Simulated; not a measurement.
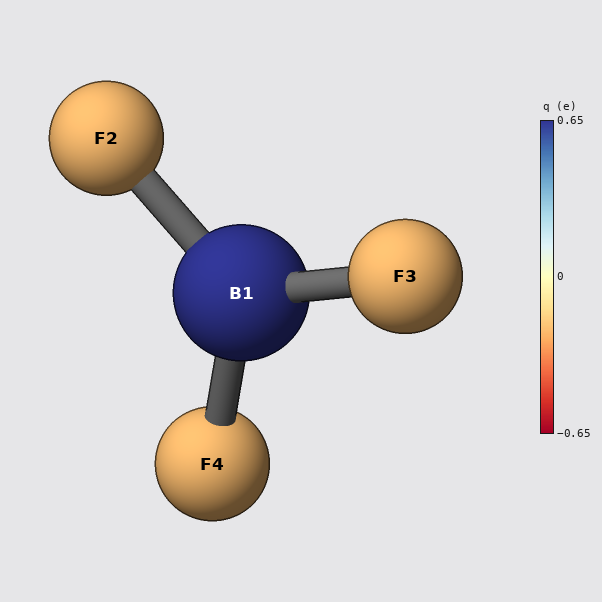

Atoms are coloured by their Mulliken charges. The computed structure is the end point of a PBE0-D4/def2-TZVP optimisation. Method: RKS PBE0-D4/def2-TZVP.

List the Mulliken charges.

| atom | value (e) |
| --- | --- |
| B1 | 0.65 |
| F2 | −0.22 |
| F3 | −0.22 |
| F4 | −0.22 |

Mulliken values depend strongly on the basis set and can even reverse the polarity of a bond.

Run time: the PBE0-D4/def2-TZVP vibrational analysis behind this (4 atoms in its input) needed 7.5 s (wall time) on 4 threads of Arm Neoverse V1. The host was shared, and the program was a development build.
